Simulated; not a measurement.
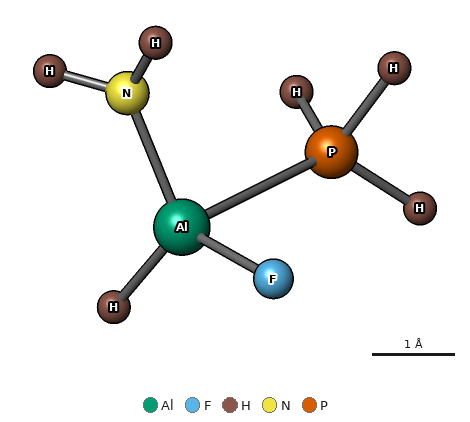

*The input geometry (ball-and-stick view, seen at a tilt). Sticks mark near contacts.*

# AlPNH6F: nudged elastic band (part 1 of 2)

The run: nudged elastic band of AlPNH6F. Method and program: RKS BLYP-D4/6-31G*.

The run did not end well. It belongs to a series of runs on one base structure; here: band between the two ends.

## Input
```yaml
crystal:
  periodic: [false, false, false]
  atoms:
    - { symbol: Al, position_ang: [0.073013, 0.002376, -0.131813] }
    - { symbol: F, position_ang: [0.439971, -0.942936, 1.217011] }
    - { symbol: H, position_ang: [1.247974, 0.52008, -1.076076] }
    - { symbol: "N", position_ang: [-1.600646, -0.117313, -0.811457] }
    - { symbol: H, position_ang: [-2.368855, -0.62007, -0.365268] }
    - { symbol: H, position_ang: [-1.795418, -0.009387, -1.808506] }
    - { symbol: P, position_ang: [-0.492185, 2.126912, 1.298878] }
    - { symbol: H, position_ang: [-0.959216, 3.285374, 0.614658] }
    - { symbol: H, position_ang: [0.304351, 2.793836, 2.281632] }
    - { symbol: H, position_ang: [-1.64129, 1.921425, 2.114542] }
basis:
  gaussian: { orbitals: "6-31G*" }
hamiltonian:
  xc: blyp
  dispersion: d4
neb:
  order_check: false
  images: 7
  f_tol: 0.05
  max_iterations: 60
  final_atoms:
    - { symbol: Al, position_ang: [-0.14703689, 0.48370361, -0.1148336] }
    - { symbol: F, position_ang: [-0.36942552, -0.04548113, 1.88121237] }
    - { symbol: H, position_ang: [1.28559523, -0.12540121, -0.43819759] }
    - { symbol: "N", position_ang: [-1.58623532, -0.07206843, -1.03199036] }
    - { symbol: H, position_ang: [-1.5841618, -0.88675133, -1.64652811] }
    - { symbol: H, position_ang: [-2.52062726, 0.33474801, -0.99337947] }
    - { symbol: P, position_ang: [-0.27544607, 2.80412647, 0.57288204] }
    - { symbol: H, position_ang: [-1.591503, 2.80241442, 1.1570853] }
    - { symbol: H, position_ang: [0.40092076, 2.74824776, 1.84866384] }
    - { symbol: H, position_ang: [-0.40438113, 0.91675884, 2.09868659] }
  initial_path:
    images:
      - { positions_ang: [[0.073013, 0.002376, -0.131813], [0.439971, -0.942936, 1.217011], [1.247974, 0.52008, -1.076076], [-1.600646, -0.117313, -0.811457], [-2.368855, -0.62007, -0.365268], [-1.795418, -0.009387, -1.808506], [-0.492185, 2.126912, 1.298878], [-0.959216, 3.285374, 0.614658], [0.304351, 2.793836, 2.281632], [-1.64129, 1.921425, 2.114542]] }
      - { positions_ang: [[0.05730604, 0.00746541, -0.10819274], [0.3516629, -0.70804152, 1.41302429], [1.26860596, 0.40722754, -1.02379279], [-1.62218478, -0.09029599, -0.84228403], [-2.3591353, -0.67614112, -0.47960653], [-1.84170222, 0.19501185, -1.74197052], [-0.45540021, 2.20260423, 1.17939807], [-1.14087884, 3.17090894, 0.60483585], [0.20686207, 2.71501659, 2.26528514], [-1.25743662, 1.73654106, 2.06690426]] }
      - { positions_ang: [[0.04159908, 0.01255481, -0.08457249], [0.26335479, -0.47314704, 1.60903758], [1.28923792, 0.29437509, -0.97150957], [-1.64372356, -0.06327897, -0.87311106], [-2.34941559, -0.73221223, -0.59394506], [-1.88798644, 0.3994107, -1.67543504], [-0.41861542, 2.27829647, 1.05991813], [-1.32254168, 3.05644388, 0.5950137], [0.10937315, 2.63619717, 2.24893828], [-0.87358324, 1.55165712, 2.01926652]] }
      - { positions_ang: [[0.02589212, 0.01764422, -0.06095223], [0.17504669, -0.23825256, 1.80505087], [1.30986987, 0.18152263, -0.91922636], [-1.66526234, -0.03626196, -0.90393808], [-2.33969589, -0.78828335, -0.70828359], [-1.93427066, 0.60380954, -1.60889956], [-0.38183062, 2.3539887, 0.9404382], [-1.50420452, 2.94197882, 0.58519156], [0.01188422, 2.55737776, 2.23259142], [-0.48972986, 1.36677319, 1.97162879]] }
      - { positions_ang: [[0.01018515, 0.02273362, -0.03733197], [0.08673859, -0.00335808, 2.00106416], [1.33050183, 0.06867017, -0.86694315], [-1.68680112, -0.00924494, -0.93476511], [-2.32997619, -0.84435446, -0.82262212], [-1.98055488, 0.80820839, -1.54236409], [-0.34504583, 2.42968093, 0.82095826], [-1.68586736, 2.82751376, 0.57536941], [-0.08560471, 2.47855835, 2.21624456], [-0.10587649, 1.18188925, 1.92399105]] }
      - { positions_ang: [[-0.02912036, 0.13797612, -0.05670738], [-0.02730244, -0.01388884, 1.97110122], [1.31927518, 0.02015233, -0.75975676], [-1.66165967, -0.02495081, -0.95907143], [-2.14352259, -0.85495368, -1.02859862], [-2.11557298, 0.6898433, -1.40511793], [-0.32764589, 2.52329232, 0.75893921], [-1.66227627, 2.82123893, 0.72079838], [0.03602666, 2.5459807, 2.12434938], [-0.18050265, 1.11560664, 1.96766493]] }
      - { positions_ang: [[-0.06842587, 0.25321862, -0.07608279], [-0.14134347, -0.02441961, 1.94113827], [1.30804853, -0.02836552, -0.65257037], [-1.63651822, -0.04065668, -0.98337774], [-1.95706899, -0.8655529, -1.23457512], [-2.25059107, 0.5714782, -1.26787178], [-0.31024595, 2.6169037, 0.69692015], [-1.63868518, 2.81496409, 0.86622735], [0.15765803, 2.61340306, 2.0324542], [-0.25512881, 1.04932404, 2.01133882]] }
      - { positions_ang: [[-0.10773138, 0.36846111, -0.09545819], [-0.25538449, -0.03495037, 1.91117532], [1.29682188, -0.07688337, -0.54538398], [-1.61137677, -0.05636255, -1.00768405], [-1.77061539, -0.87615211, -1.44055161], [-2.38560917, 0.4531131, -1.13062563], [-0.29284601, 2.71051508, 0.6349011], [-1.61509409, 2.80868926, 1.01165633], [0.27928939, 2.68082541, 1.94055902], [-0.32975497, 0.98304144, 2.0550127]] }
      - { positions_ang: [[-0.14703689, 0.48370361, -0.1148336], [-0.36942552, -0.04548113, 1.88121237], [1.28559523, -0.12540121, -0.43819759], [-1.58623532, -0.07206843, -1.03199036], [-1.5841618, -0.88675133, -1.64652811], [-2.52062726, 0.33474801, -0.99337947], [-0.27544607, 2.80412647, 0.57288204], [-1.591503, 2.80241442, 1.1570853], [0.40092076, 2.74824776, 1.84866384], [-0.40438113, 0.91675884, 2.09868659]] }
```

Launch command:
```bash
dft run input.yaml --threads 1 --pin off --max-ram 2048MiB --backend cpu --events-out ev --progress --plain --runs-dir out
```

## Log
```
Engine: dft, x86_64-unknown-linux-gnu
Functional definition: BLYP
  parameter beta = 0.0042
  parameter a = 0.04918
  parameter b = 0.132
  parameter c = 0.2533
  parameter d = 0.349
  exchange = b88_x(beta = beta)
  correlation = lyp_c(a = a, b = b, c = c, d = d)
998 factors; their error is unknown
mean field evaluation 1: about -20179.0989 eV, gradient 7.8e1 eV
mean field evaluation 2: about -20106.9220 eV, gradient 1.6e2 eV
mean field evaluation 4: about -20190.3985 eV, gradient 1.0e1 eV
mean field evaluation 8: about -20190.7151 eV, gradient 3.1e-1 eV
mean field evaluation 16: about -20190.6805 eV, gradient 6.8e-4 eV
mean field -20190.68046883 eV, -741.9938214946 hartree, gradient 2.6e-5 eV, S^2 0.000000; 0 other end points of the search recorded, 0 dependent functions left out
the calculation of the forces begins
reference -20190.68085518 eV, -741.9938356928 hartree; 25, 25 occupied and 55, 55 virtual orbitals, 998 factors
998 factors; their error is unknown
mean field evaluation 32: about -20188.9562 eV, gradient 7.2e-3 eV
mean field -20188.95617004 eV, -741.9304546828 hartree, gradient 2.7e-5 eV, S^2 0.000000; 0 other end points of the search recorded, 0 dependent functions left out
[... from here on the field's lines of each further geometry are left out, up to the last ...]
NEB iter   1: max|band force component| = 6.508e0 eV/Å  barrier→ = 3.6131 eV  barrier← = 1.8937 eV  Δτ_max = 0.2000 Å  (255 SCF iters)
NEB iter   2: max|band force component| = 2.096e0 eV/Å  barrier→ = 2.6949 eV  barrier← = 0.9755 eV  Δτ_max = 0.2000 Å  (217 SCF iters)
NEB iter   3: max|band force component| = 1.571e0 eV/Å  barrier→ = 2.0390 eV  barrier← = 0.3195 eV  Δτ_max = 0.2000 Å  (235 SCF iters)
NEB iter   4: max|band force component| = 1.589e0 eV/Å  barrier→ = 1.9490 eV  barrier← = 0.2296 eV  Δτ_max = 0.0989 Å  (209 SCF iters)
NEB iter   5: max|band force component| = 1.171e0 eV/Å  barrier→ = 1.9481 eV  barrier← = 0.2287 eV  Δτ_max = 0.0995 Å  (204 SCF iters)
NEB iter   6: max|band force component| = 1.236e0 eV/Å  barrier→ = 1.9342 eV  barrier← = 0.2148 eV  Δτ_max = 0.0501 Å  (198 SCF iters)
NEB iter   7: max|band force component| = 1.143e0 eV/Å  barrier→ = 1.9252 eV  barrier← = 0.2058 eV  Δτ_max = 0.0998 Å  (198 SCF iters)
NEB iter   8: max|band force component| = 9.391e-1 eV/Å  barrier→ = 1.9071 eV  barrier← = 0.1876 eV  Δτ_max = 0.1956 Å  (199 SCF iters)
NEB iter   9: max|band force component| = 6.019e-1 eV/Å  barrier→ = 1.8918 eV  barrier← = 0.1724 eV  Δτ_max = 0.1972 Å  (198 SCF iters)
NEB iter  10: max|band force component| = 5.251e-1 eV/Å  barrier→ = 1.8772 eV  barrier← = 0.1578 eV  Δτ_max = 0.2000 Å  (191 SCF iters)
NEB iter  11: max|band force component| = 3.177e-1 eV/Å  barrier→ = 1.8649 eV  barrier← = 0.1454 eV  CI = image 6  Δτ_max = 0.1970 Å  (193 SCF iters)
NEB iter  12: max|band force component| = 5.417e-1 eV/Å  barrier→ = 1.8886 eV  barrier← = 0.1691 eV  CI = image 6  Δτ_max = 0.0965 Å  (196 SCF iters)
NEB iter  13: max|band force component| = 4.505e-1 eV/Å  barrier→ = 1.8721 eV  barrier← = 0.1526 eV  CI = image 6  Δτ_max = 0.0994 Å  (194 SCF iters)
NEB iter  14: max|band force component| = 2.366e-1 eV/Å  barrier→ = 1.8602 eV  barrier← = 0.1408 eV  CI = image 6  Δτ_max = 0.0997 Å  (197 SCF iters)
NEB iter  15: max|band force component| = 1.440e-1 eV/Å  barrier→ = 1.8457 eV  barrier← = 0.1263 eV  CI = image 6  Δτ_max = 0.0998 Å  (198 SCF iters)
NEB iter  16: max|band force component| = 2.051e-1 eV/Å  barrier→ = 1.8340 eV  barrier← = 0.1146 eV  CI = image 6  Δτ_max = 0.0500 Å  (186 SCF iters)
NEB iter  17: max|band force component| = 2.180e-1 eV/Å  barrier→ = 1.8281 eV  barrier← = 0.1087 eV  CI = image 6  Δτ_max = 0.0250 Å  (191 SCF iters)
NEB iter  18: max|band force component| = 1.791e-1 eV/Å  barrier→ = 1.8249 eV  barrier← = 0.1055 eV  CI = image 6  Δτ_max = 0.0251 Å  (194 SCF iters)
NEB iter  19: max|band force component| = 1.878e-1 eV/Å  barrier→ = 1.8215 eV  barrier← = 0.1021 eV  CI = image 6  Δτ_max = 0.0500 Å  (190 SCF iters)
NEB iter  20: max|band force component| = 2.027e-1 eV/Å  barrier→ = 1.8145 eV  barrier← = 0.0950 eV  CI = image 6  Δτ_max = 0.1000 Å  (194 SCF iters)
NEB iter  21: max|band force component| = 2.397e-1 eV/Å  barrier→ = 1.8004 eV  barrier← = 0.0810 eV  CI = image 6  Δτ_max = 0.0998 Å  (195 SCF iters)
NEB iter  22: max|band force component| = 2.825e-1 eV/Å  barrier→ = 1.7874 eV  barrier← = 0.0680 eV  CI = image 6  Δτ_max = 0.0998 Å  (194 SCF iters)
NEB iter  23: max|band force component| = 3.196e-1 eV/Å  barrier→ = 1.7761 eV  barrier← = 0.0567 eV  CI = image 6  Δτ_max = 0.0999 Å  (194 SCF iters)
NEB iter  24: max|band force component| = 3.420e-1 eV/Å  barrier→ = 1.7665 eV  barrier← = 0.0471 eV  CI = image 6  Δτ_max = 0.0998 Å  (193 SCF iters)
NEB iter  25: max|band force component| = 3.422e-1 eV/Å  barrier→ = 1.7581 eV  barrier← = 0.0387 eV  CI = image 6  Δτ_max = 0.0999 Å  (195 SCF iters)
NEB iter  26: max|band force component| = 3.161e-1 eV/Å  barrier→ = 1.7501 eV  barrier← = 0.0307 eV  CI = image 6  Δτ_max = 0.0998 Å  (193 SCF iters)
NEB iter  27: max|band force component| = 3.114e-1 eV/Å  barrier→ = 1.7435 eV  barrier← = 0.0241 eV  CI = image 6  Δτ_max = 0.0998 Å  (192 SCF iters)
NEB iter  28: max|band force component| = 3.332e-1 eV/Å  barrier→ = 1.7378 eV  barrier← = 0.0183 eV  CI = image 6  Δτ_max = 0.0995 Å  (195 SCF iters)
NEB iter  29: max|band force component| = 2.936e-1 eV/Å  barrier→ = 1.7352 eV  barrier← = 0.0158 eV  CI = image 6  Δτ_max = 0.0997 Å  (194 SCF iters)
NEB iter  30: max|band force component| = 3.325e-1 eV/Å  barrier→ = 1.7377 eV  barrier← = 0.0183 eV  CI = image 6  Δτ_max = 0.0993 Å  (192 SCF iters)
NEB iter  31: max|band force component| = 2.669e-1 eV/Å  barrier→ = 1.7398 eV  barrier← = 0.0204 eV  CI = image 6  Δτ_max = 0.0993 Å  (197 SCF iters)
NEB iter  32: max|band force component| = 1.952e-1 eV/Å  barrier→ = 1.7389 eV  barrier← = 0.0195 eV  CI = image 6  Δτ_max = 0.0994 Å  (197 SCF iters)
NEB iter  33: max|band force component| = 1.659e-1 eV/Å  barrier→ = 1.7379 eV  barrier← = 0.0184 eV  CI = image 6  Δτ_max = 0.0997 Å  (197 SCF iters)
NEB iter  34: max|band force component| = 1.915e-1 eV/Å  barrier→ = 1.7377 eV  barrier← = 0.0183 eV  CI = image 6  Δτ_max = 0.0495 Å  (197 SCF iters)
NEB iter  35: max|band force component| = 1.896e-1 eV/Å  barrier→ = 1.7376 eV  barrier← = 0.0182 eV  CI = image 6  Δτ_max = 0.0503 Å  (190 SCF iters)
NEB iter  36: max|band force component| = 1.471e-1 eV/Å  barrier→ = 1.7375 eV  barrier← = 0.0181 eV  CI = image 6  Δτ_max = 0.0503 Å  (199 SCF iters)
NEB iter  37: max|band force component| = 1.146e-1 eV/Å  barrier→ = 1.7375 eV  barrier← = 0.0181 eV  CI = image 6  Δτ_max = 0.0993 Å  (180 SCF iters)
NEB iter  38: max|band force component| = 1.305e-1 eV/Å  barrier→ = 1.7375 eV  barrier← = 0.0181 eV  CI = image 6  Δτ_max = 0.0500 Å  (179 SCF iters)
NEB iter  39: max|band force component| = 9.721e-2 eV/Å  barrier→ = 1.7375 eV  barrier← = 0.0181 eV  CI = image 6  Δτ_max = 0.0500 Å  (183 SCF iters)
NEB iter  40: max|band force component| = 8.686e-2 eV/Å  barrier→ = 1.7375 eV  barrier← = 0.0181 eV  CI = image 6  Δτ_max = 0.0500 Å  (184 SCF iters)
NEB iter  41: max|band force component| = 1.027e-1 eV/Å  barrier→ = 1.7375 eV  barrier← = 0.0181 eV  CI = image 6  Δτ_max = 0.0499 Å  (180 SCF iters)
NEB iter  42: max|band force component| = 1.134e-1 eV/Å  barrier→ = 1.7375 eV  barrier← = 0.0181 eV  CI = image 6  Δτ_max = 0.0499 Å  (179 SCF iters)
NEB iter  43: max|band force component| = 1.050e-1 eV/Å  barrier→ = 1.7375 eV  barrier← = 0.0181 eV  CI = image 6  Δτ_max = 0.0501 Å  (178 SCF iters)
NEB iter  44: max|band force component| = 9.567e-2 eV/Å  barrier→ = 1.7375 eV  barrier← = 0.0181 eV  CI = image 6  Δτ_max = 0.0501 Å  (179 SCF iters)
NEB iter  45: max|band force component| = 7.227e-2 eV/Å  barrier→ = 1.7375 eV  barrier← = 0.0181 eV  CI = image 6  Δτ_max = 0.0500 Å  (176 SCF iters)
NEB iter  46: max|band force component| = 7.173e-2 eV/Å  barrier→ = 1.7375 eV  barrier← = 0.0181 eV  CI = image 6  Δτ_max = 0.0250 Å  (175 SCF iters)
NEB iter  47: max|band force component| = 5.561e-2 eV/Å  barrier→ = 1.7375 eV  barrier← = 0.0181 eV  CI = image 6  Δτ_max = 0.0250 Å  (172 SCF iters)
NEB iter  48: max|band force component| = 5.444e-2 eV/Å  barrier→ = 1.7375 eV  barrier← = 0.0181 eV  CI = image 6  Δτ_max = 0.0250 Å  (172 SCF iters)
NEB iter  49: max|band force component| = 5.638e-2 eV/Å  barrier→ = 1.7375 eV  barrier← = 0.0181 eV  CI = image 6  Δτ_max = 0.0500 Å  (170 SCF iters)
NEB iter  50: max|band force component| = 5.705e-2 eV/Å  barrier→ = 1.7375 eV  barrier← = 0.0181 eV  CI = image 6  Δτ_max = 0.0500 Å  (171 SCF iters)
NEB iter  51: max|band force component| = 7.474e-2 eV/Å  barrier→ = 1.7375 eV  barrier← = 0.0181 eV  CI = image 6  Δτ_max = 0.0500 Å  (170 SCF iters)
NEB iter  52: max|band force component| = 8.927e-2 eV/Å  barrier→ = 1.7375 eV  barrier← = 0.0181 eV  CI = image 6  Δτ_max = 0.0501 Å  (171 SCF iters)
NEB iter  53: max|band force component| = 1.012e-1 eV/Å  barrier→ = 1.7375 eV  barrier← = 0.0181 eV  CI = image 6  Δτ_max = 0.0502 Å  (169 SCF iters)
NEB iter  54: max|band force component| = 1.056e-1 eV/Å  barrier→ = 1.7375 eV  barrier← = 0.0181 eV  CI = image 6  Δτ_max = 0.0501 Å  (171 SCF iters)
NEB iter  55: max|band force component| = 1.058e-1 eV/Å  barrier→ = 1.7375 eV  barrier← = 0.0181 eV  CI = image 6  Δτ_max = 0.0501 Å  (172 SCF iters)
NEB iter  56: max|band force component| = 8.199e-2 eV/Å  barrier→ = 1.7375 eV  barrier← = 0.0181 eV  CI = image 6  Δτ_max = 0.0501 Å  (171 SCF iters)
NEB iter  57: max|band force component| = 7.286e-2 eV/Å  barrier→ = 1.7375 eV  barrier← = 0.0181 eV  CI = image 6  Δτ_max = 0.0501 Å  (176 SCF iters)
NEB iter  58: max|band force component| = 8.718e-2 eV/Å  barrier→ = 1.7375 eV  barrier← = 0.0181 eV  CI = image 6  Δτ_max = 0.1002 Å  (175 SCF iters)
NEB iter  59: max|band force component| = 1.385e-1 eV/Å  barrier→ = 1.7375 eV  barrier← = 0.0181 eV  CI = image 6  Δτ_max = 0.0500 Å  (173 SCF iters)
the calculation of the forces begins
reference -20188.93770632 eV, -741.9297761537 hartree; 25, 25 occupied and 55, 55 virtual orbitals, 998 factors
these checks for a lower state are left out or cut short: starts, cluster_reference, orbital_swaps, neighbouring_geometries, increment
998 factors; their error is unknown
mean field -20188.95064067 eV, -741.9302514825 hartree, gradient 7.0e-6 eV, S^2 0.000000; 0 other end points of the search recorded, 0 dependent functions left out
the calculation of the forces begins
reference -20188.95100729 eV, -741.9302649554 hartree; 25, 25 occupied and 55, 55 virtual orbitals, 998 factors
NEB iter  60: max|band force component| = 1.585e-1 eV/Å  barrier→ = 1.7375 eV  barrier← = 0.0181 eV  CI = image 6  Δτ_max = 0.0500 Å  (163 SCF iters)
```

The BLYP-D4/6-31G* path search behind this (10 atoms in its input) lasted 9.7 min of wall time on one thread of Intel Xeon 6975P-C (Granite Rapids), with a peak memory of 0.13 GiB. The host was shared with other jobs. The program was a development build.
